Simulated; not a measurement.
# ClH$_{3}$OSi···H$_{2}$O: what the fields show

Input

```
crystal:
  periodic: [false, false, false]
  atoms:
    - { symbol: Si, position_ang: [-0.6753, -0.2424, -0.3278] }
    - { symbol: O, position_ang: [0.5538, -0.7631, 1.2506] }
    - { symbol: H, position_ang: [-0.8383, -1.6678, -0.6027] }
    - { symbol: H, position_ang: [-1.9523, 0.3175, 0.0579] }
    - { symbol: O, position_ang: [0.1804, 0.1101, -1.6456] }
    - { symbol: H, position_ang: [0.7238, 0.4719, 1.4856] }
    - { symbol: Cl, position_ang: [0.1102, 1.9005, 0.679] }
    - { symbol: H, position_ang: [1.3809, -1.1161, 0.9213] }
    - { symbol: H, position_ang: [0.5167, 0.9894, -1.8182] }
magnetization:
  spin_polarized: true
basis:
  gaussian: { orbitals: def2-SVP }
hamiltonian:
  xc: pbe0
relax:
  f_tol: 0.15
  max_steps: 25
  restrain:
    - { distance: [0, 6], at: 2.13, k: 30.0 }
    - { distance: [5, 1], at: 0.97, k: 30.0 }
    - { distance: [0, 1], at: 3.07, k: 30.0 }
    - { distance: [5, 6], at: 2.63, k: 30.0 }
output:
  orbitals: {}
```

Launched as:

```sh
dft run input.yaml --threads 2 --pin off --max-ram 3072MiB --backend cpu --events-out ev --progress --plain --runs-dir out
```

The fields are those of the run's last geometry, not of the input's.

Not at a stationary point (largest force 0.5 eV/Å).

Computed with UKS PBE0/def2-SVP.

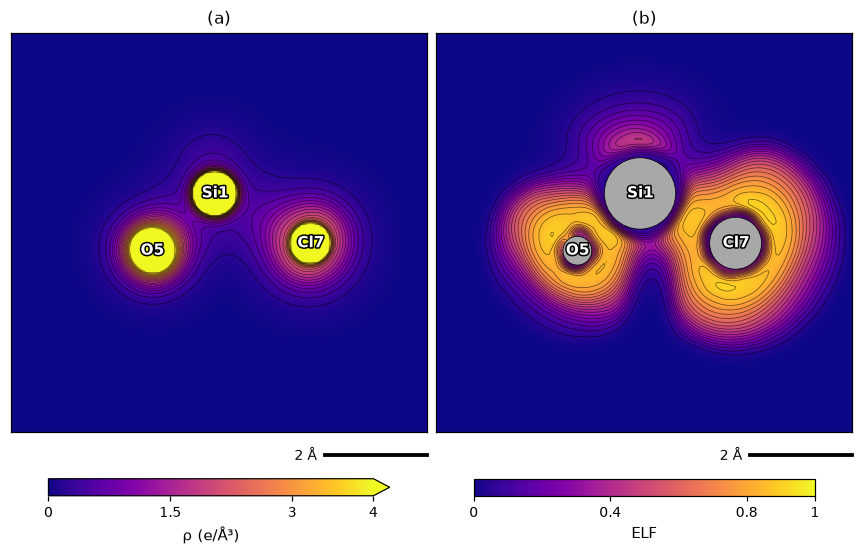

Figure 1. (a) electron density; (b) ELF on the plane of atoms O5, Si1 and Cl7. Grey discs cover the atomic cores in the ELF map.

Question: Describe what can be read from this map.

Answer: The plane passes through Si, O and Cl nuclei.
Si–O (1.66 Å): ρ is about 1.1 e/Å³ halfway; the ELF peaks at about 0.90 between the atoms: a shared but strongly polarised pair.
Si–Cl (2.11 Å): ρ is about 0.78 e/Å³ halfway; the ELF peaks at about 0.90 between the atoms (a shared but strongly polarised pair).
The ELF also peaks beside Cl7 and O5, away from the bonds: lone-pair regions.

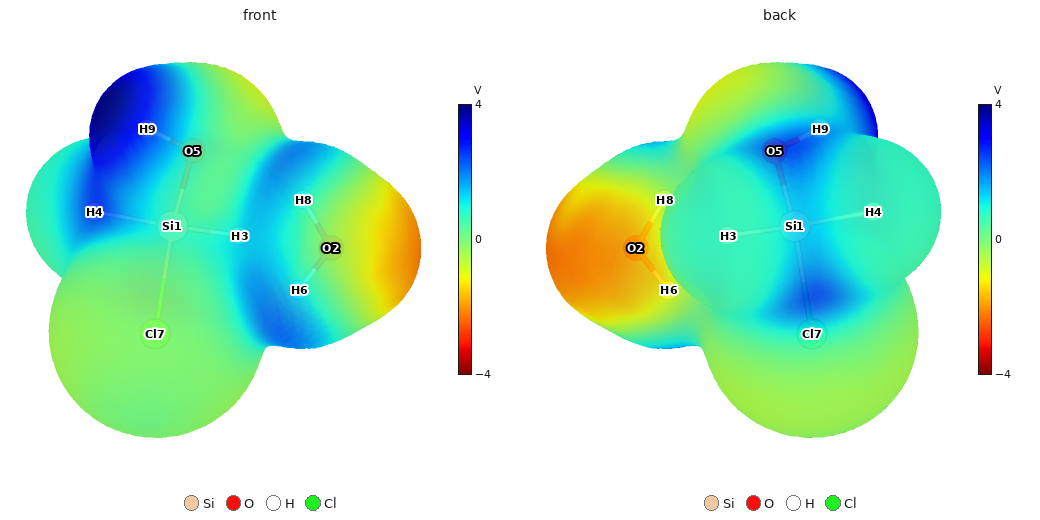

Figure 2. The molecular electrostatic potential painted on the density surface at 0.004 e/bohr³, seen from the front and from behind; the colour scale runs from red (negative) to blue (positive).

Question: Describe the electrostatic potential map.

Answer: The most negative region (about −2.2 V) lies over O2, the most positive (about +3.9 V) over H9. O2 is a likely acceptor of a hydrogen bond.

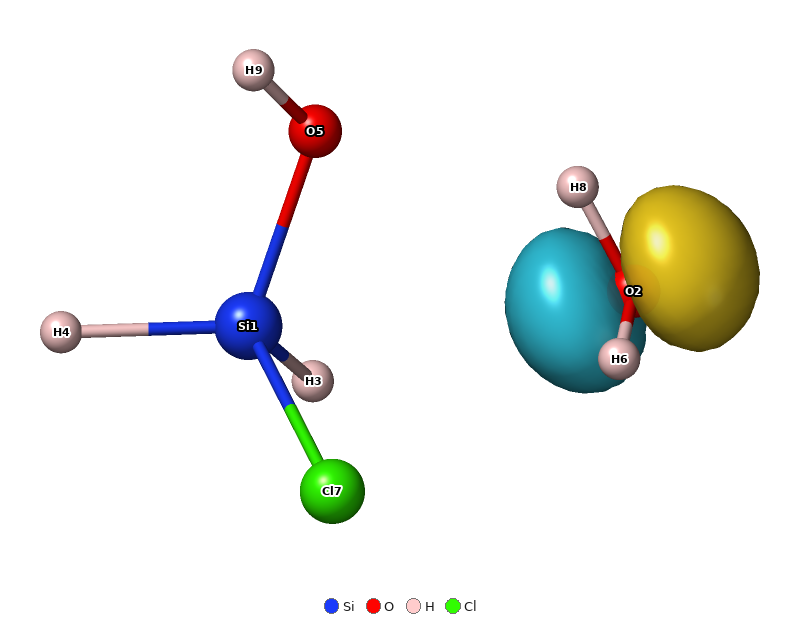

Figure 3. The HOMO at ±0.3 Å⁻³ᐟ² (yellow and cyan are the two phases), seen across its widest extent.

Question: Where does this orbital lie, and at what energy?

Answer: By Hirshfeld shares it lies mainly on O2 (about 80 %); largely a lone pair of O2. Its energy is −8.21 eV.

Time and hardware: the PBE0/def2-SVP relaxation behind this (9 atoms in its input) needed 21 s of wall time on 2 threads of AMD EPYC 9R45 (Zen 5), with a peak memory of 0.27 GiB. The host was shared with other jobs. The program was a development build.
